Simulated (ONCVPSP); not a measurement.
Rh: pseudopotential generation

System: rhodium (Rh, Z = 45), core [Ar] 3d10 4s2, reference valence 4p6 4d8 5s0.5 (an ion of charge +0.5), valence charge 15.
Method: ONCV potential, PW91, scalar-relativistic, made with ONCVPSP 4.0.1.

### Outcome

| quantity | value |
| --- | --- |
| outcome | ended with an error |
| hardware | 1 CPU thread, shared host |

### Diagnosis

The generator stopped with the message “ERROR pspot: first pseudo wave function has node, program will stop”. In words: the optimised pseudo-wave of the first projector has a node, so the radial equation cannot be inverted for a potential. It was at work on the s channel when it stopped.

### The input
```
# ATOM AND REFERENCE CONFIGURATION
# atsym  z   nc   nv     iexc    psfile
  Rh 45.00    7    3  -109134      upf
#
#   n    l    f
    1    0    2.00
    2    0    2.00
    2    1    6.00
    3    0    2.00
    3    1    6.00
    3    2   10.00
    4    0    2.00
    4    1    6.00
    4    2    8.00
    5    0    0.50
#
# PSEUDOPOTENTIAL AND OPTIMIZATION
# lmax
    2
#
#   l,   rc,      ep,       ncon, nbas, qcut
    0    2.40    0.00    5    9    3.20
    1    1.40    0.00    4    9    9.50
    2    1.55    0.00    4    9    9.70
#
# LOCAL POTENTIAL
# lloc, lpopt,  rc(5),   dvloc0
    4    5    0.95    0.00
#
# VANDERBILT-KLEINMAN-BYLANDER PROJECTORs
# l, nproj, debl
    0    2    0.80
    1    3    3.40
    2    3    1.80
#
# MODEL CORE CHARGE
# icmod, fcfact, rcfact
    3    4.00    1.10
#
# LOG DERIVATIVE ANALYSIS
# epsh1, epsh2, depsh
   -3.00    5.00    0.02
#
# OUTPUT GRID
# rlmax, drl
    6.00    0.01
#
# TEST CONFIGURATIONS
# ncnf
    4
# nvcnf
#   n    l    f
    3
    4    1    6.00
    4    2    8.00
    5    0    1.00
#
    3
    4    1    6.00
    4    2    8.00
    5    0    0.00
#
    3
    4    1    6.00
    4    2    7.00
    5    0    0.00
#
    3
    4    1    5.00
    4    2    8.00
    5    0    1.00
#
```

Run as:
```bash
oncvpsp.x < Rh.dat > Rh.out
```

### The program's output (extracts)
```
ONCVPSP  (Optimized Norm-Conservinng Vanderbilt PSeudopotential)
scalar-relativistic version 4.0.1

#   n    l    f        energy (Ha)
    1    0    2.00    -8.4691452E+02
    2    0    2.00    -1.2289863E+02
    2    1    6.00    -1.1016600E+02
    3    0    2.00    -2.2069559E+01
    3    1    6.00    -1.7883470E+01
    3    2   10.00    -1.1186709E+01
    4    0    2.00    -3.1693355E+00
    4    1    6.00    -1.9910396E+00
    4    2    8.00    -3.5523956E-01
    5    0    0.50    -2.7502851E-01

Reference configufation results
  iterations    30
  all-electron total energy (Ha)   -4.78478704D+03

Begin loop to  construct optimized pseudo wave functions
and semi-local pseudopoentials for all angular momenta

   Wellstate for l =  0  n =  6
     eigenvalue =   0.5250
     asymptotic potential =   1.0250
     half-point radius =  4.6634

Calculating optimized projector #   1

 for l=   0

    Fraction of norm inside rc  0.288444
    Optimizing pswf for qcut=   3.20 a_B^-1,  ecut=   5.11 Ha
    Residual kinetic energy error=  1.11D-04 Ha
 ERROR pspot:  first pseudo wave function has node,          program will stop
 ERROR pspot: try changing psp parameters for this l
```

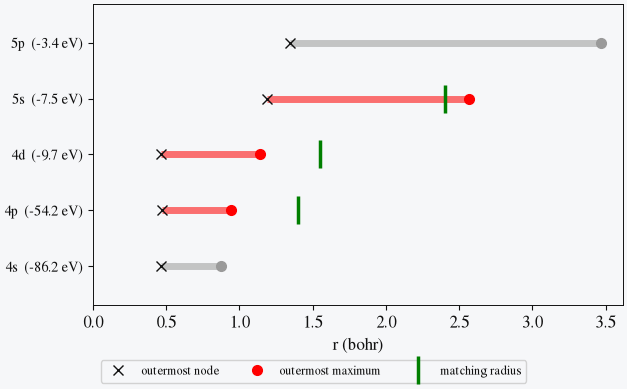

Outer shells of the all-electron reference atom: each bar runs from the outermost node (or the nucleus) to the outermost maximum of u(r); the tick is the radius chosen for the pseudo-wave. Shells without a tick have no pseudo-wave of their own. Levels, nodes and maxima are from ld1.x, scalar-relativistic.

- Radii against the shells: 4p: 1.40 bohr, outside the maximum; 4d: 1.55 bohr, outside the maximum; 5s: 2.40 bohr, between node and maximum.

The ONCVPSP run behind this lasted 0.41 s of wall time on one thread (processor not recorded).
